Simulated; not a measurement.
**C9H8O2Ru (RuCp(CO)2(vinyl)) (triplet): density, localisation and related maps**

```yaml
atoms:
  - { symbol: Ru, position_ang: [-0.0285, 0.2560, -0.1984] }
  - { symbol: C, position_ang: [-0.7029, 0.6713, 1.9618] }
  - { symbol: C, position_ang: [0.4798, 1.4589, 1.8073] }
  - { symbol: C, position_ang: [1.5745, 0.5789, 1.6627] }
  - { symbol: C, position_ang: [1.0793, -0.7549, 1.6590] }
  - { symbol: C, position_ang: [-0.3253, -0.7006, 1.8779] }
  - { symbol: H, position_ang: [-1.7066, 1.0517, 2.1456] }
  - { symbol: H, position_ang: [0.5287, 2.5465, 1.8379] }
  - { symbol: H, position_ang: [2.6076, 0.8721, 1.4825] }
  - { symbol: H, position_ang: [1.6773, -1.6596, 1.5585] }
  - { symbol: H, position_ang: [-0.9942, -1.5555, 1.9698] }
  - { symbol: C, position_ang: [1.6117, 0.5103, -1.4239] }
  - { symbol: O, position_ang: [1.9307, 0.4537, -2.5318] }
  - { symbol: C, position_ang: [-0.9062, 1.4929, -1.2546] }
  - { symbol: O, position_ang: [-1.4565, 2.2856, -1.8786] }
  - { symbol: C, position_ang: [-0.6652, -1.2823, -1.2812] }
  - { symbol: C, position_ang: [-1.2301, -1.3096, -2.5138] }
  - { symbol: H, position_ang: [-0.5373, -2.2628, -0.7924] }
  - { symbol: H, position_ang: [-1.3960, -0.4019, -3.1036] }
  - { symbol: H, position_ang: [-1.5408, -2.2509, -2.9849] }
```

Geometry: PBE0-D4/def2-SVP; core potentials replace the inner electrons of Ru.

Level of theory: UKS PBE0-D4/def2-TZVP.

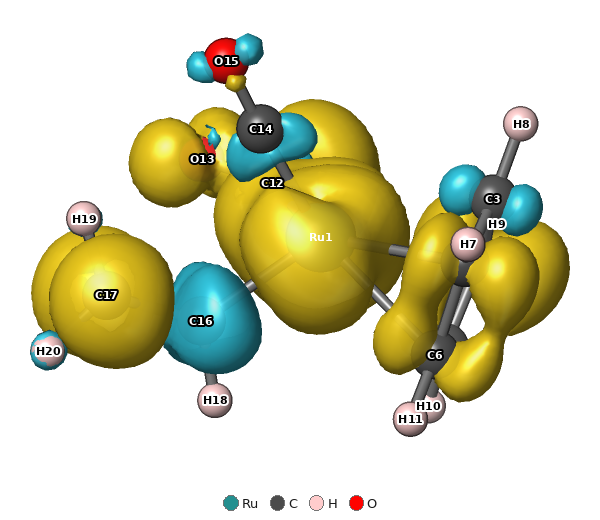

Figure 1. Isosurfaces of the spin density (α minus β) at +0.015 (yellow) and −0.015 e/Å³ (cyan), seen at an oblique angle.

Which atoms carry the spin?

Answer. The unpaired spin (2 electrons) lies mostly on Ru1 (about 1.0), C12 (about 0.3), C17 (about 0.3), O13 (about 0.1) and C4 (about 0.1), in electrons by Hirshfeld's partition, with opposite, polarisation-induced spin on C16.

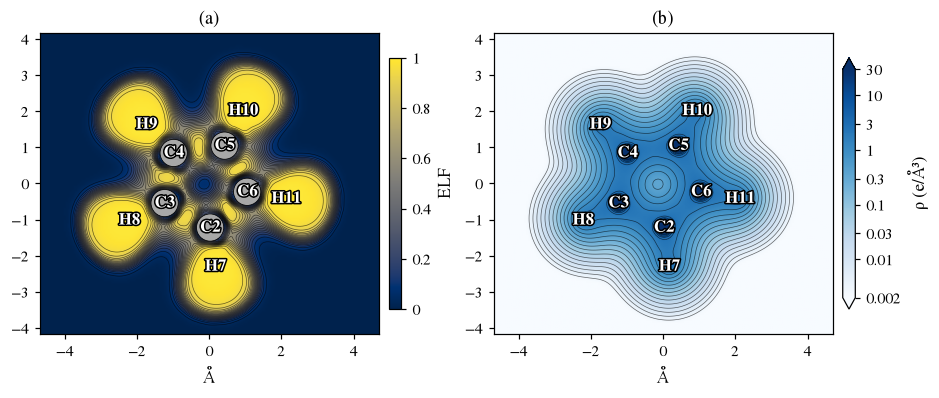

Figure 2. (a) ELF; (b) electron density on the plane of atoms C3, C2 and H7. Grey discs cover the atomic cores in the ELF map.

Read the bonding off the picture.

Answer. The section cuts through C and H sites.
C–H (1.09 Å): ρ at the midpoint is about 2.1 e/Å³; the ELF climbs to about 1 towards the hydrogen, as it does in any bond to H (an ordinary covalent bond to hydrogen).
C–C (1.41 Å): ρ at the midpoint is about 2 e/Å³; the ELF peaks at about 0.95 between the atoms: localised, covalent bonding.

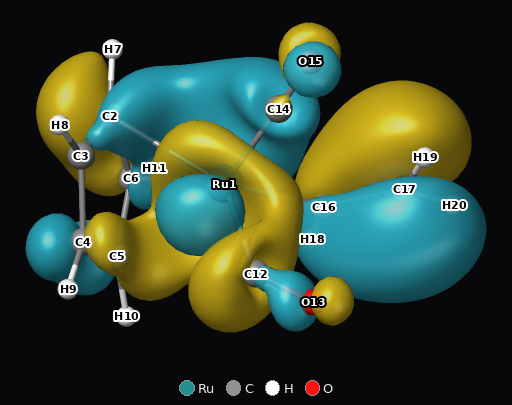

Figure 3. The HOMO−1 (α) at ±0.06 Å⁻³ᐟ² (yellow and cyan are the two phases), seen from one side.

Describe this orbital and give its energy.

Answer. By Hirshfeld shares it lies mainly on Ru1 (about 40 %), C17 (about 25 %) and C16 (about 10 %). Its energy is −6.75 eV.

Timing: the PBE0-D4/def2-TZVP single point behind this (20 atoms in its input) took 72 s (wall time) on 4 threads of Arm Neoverse V1. Command: `dft run in.yaml --threads 4 --pin off --events-out ev --progress --plain --max-ram 6963MiB`. The host was shared, so the time is rough. The program was a development build.
